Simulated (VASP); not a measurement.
**Single-point calculation of BeS**

The run: single-point calculation of BeS (F-43m, 2 atoms in the cell). Method and program: DFT, plane waves, PAW, settings varied from a r2SCAN run (VASP 6.6.1).

The structure was built on a prototype by a generator. The geometry comes from this level: r2SCAN.

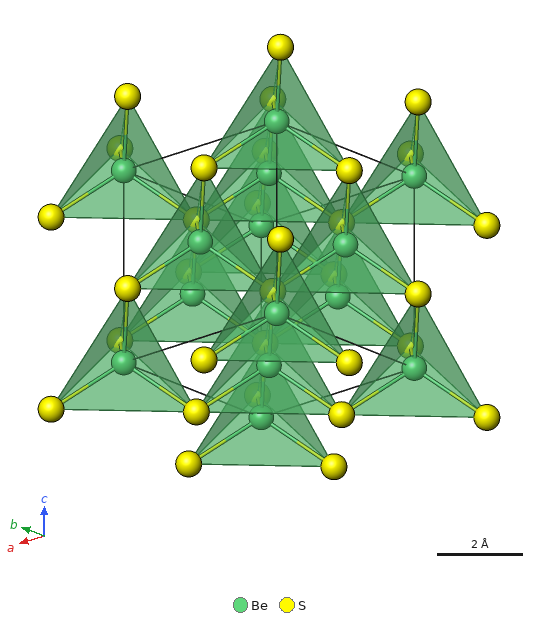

Figure 1. The structure as given in the input (polyhedral view of the cell 4 times as large as that of the calculation, set on its symmetry axes, seen at an oblique angle; polyhedra are completed across the faces of the cell).

## INCAR
```
ENCUT = 520.000000
SIGMA = 0.010000
EDIFF = 1.00e-07
ALGO = Normal
METAGGA = R2SCAN
PREC = Accurate
IBRION = -1
ISIF = 2
ISMEAR = 0
NBANDS = 11
NSW = 0
LASPH = .TRUE.
LCHARG = .FALSE.
LWAVE = .FALSE.
LREAL = .FALSE.
NELM = 75
ISPIN = 2
MAGMOM = 1.0
```

## KPOINTS
```
KPOINTS created by Atomic Simulation Environment
0
Gamma
10 10 10
0 0 0
```

## POSCAR
```
Be S
 1.0000000000000000
     0.0000000000000000    2.4343062285926913    2.4343062285926913
     2.4343062285926913    0.0000000000000000    2.4343062285926913
     2.4343062285926913    2.4343062285926913    0.0000000000000000
 Be  S
   1   1
Cartesian
  0.0000000000000000  0.0000000000000000 -0.0000000000000000
  1.2171531142963457  1.2171531142963457  1.2171531142963457
```

Run on 1 CPU thread, shared host.

Command:
```bash
mpirun -np 1 vasp_std
```

## Outcome

| quantity | value |
| --- | --- |
| outcome | refused by the program |
| space group (tolerance 0.01 Å) | F-43m (216) |

Some settings of this run were drawn to be unusual or wrong (NELM = 75; ISPIN = 2; MAGMOM = 1.0). The program refused the input: “ERROR: You have set 1 value(s) for MAGMOM; however for spin-polarized calculations (ISPIN=2), MAGMOM has to be a list of NIONS values. NIONS=2 in your calculation. ----> I REFUSE TO CONTINUE WITH THIS SICK JOB ... BYE!!! <----”

Time and hardware: the VASP run behind this (2 atoms in its input) lasted 0.4 s of wall time on one MPI rank of Intel Xeon 6975P-C. The machine was shared, so the time is rough.
